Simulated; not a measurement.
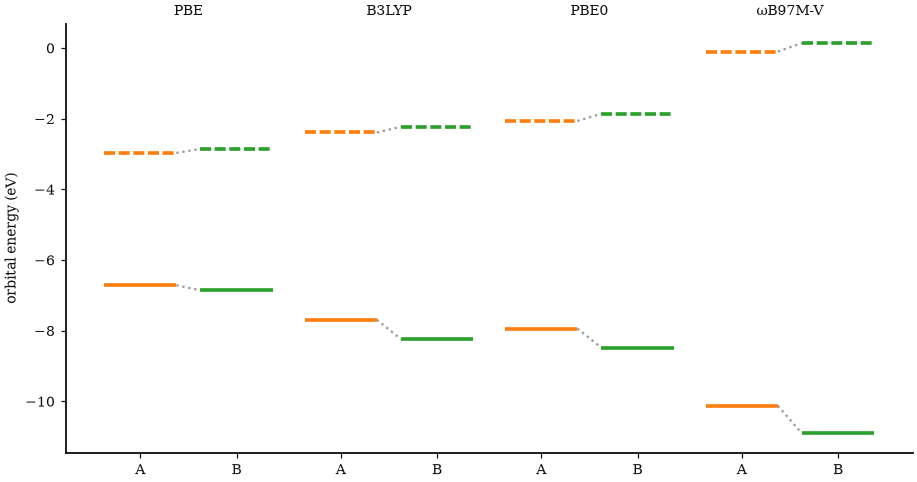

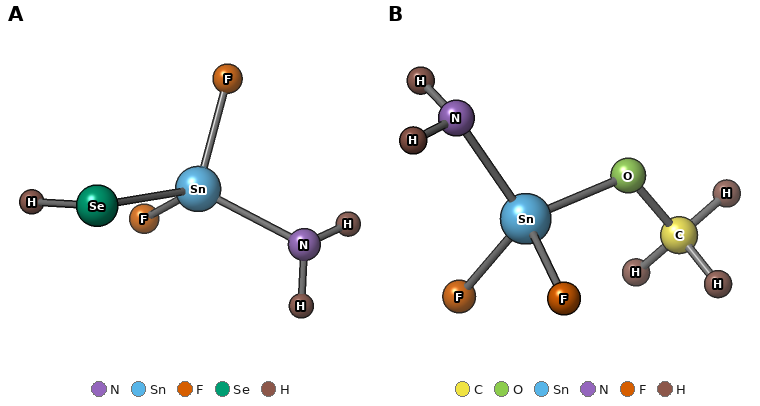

One change: A, SnNH₃SeF₂ (SMILES [NH2][Sn]([F])([F])[SeH]), becomes B, CH₅F₂NOSn (SMILES C[O][Sn]([NH2])([F])[F]). SeH on Sn is replaced by CH₃O (bound through O). HOMO (solid) and LUMO (dashed) computed in def2-TZVPP at PBE0-D4/def2-TZVP geometries, both minima by their frequencies, gas phase. Empty levels above zero depend strongly on the basis.

### What does the change do to HOMO and LUMO?

PBE: the HOMO falls by 0.14 eV, the LUMO rises by 0.11 eV, and the separation goes from 3.74 to 4.00 eV. B3LYP: the HOMO falls by 0.55 eV, the LUMO rises by 0.16 eV, and the separation goes from 5.30 to 6.01 eV. PBE0: the HOMO falls by 0.55 eV, the LUMO rises by 0.20 eV, and the separation goes from 5.87 to 6.62 eV. ωB97M-V: the HOMO falls by 0.78 eV, the LUMO rises by 0.24 eV, and the separation goes from 10.03 to 11.05 eV.

### Do the functionals agree on the effect?

They agree on the direction for both levels; the HOMO shift lies between −0.78 and −0.14 eV and the LUMO shift between 0.11 and 0.24 eV, while the separations themselves differ by up to 7.0 eV between functionals.

Note: core potentials past krypton; spin-orbit coupling is left out, and with Sn it can shift these values; one conformer of each flexible molecule.
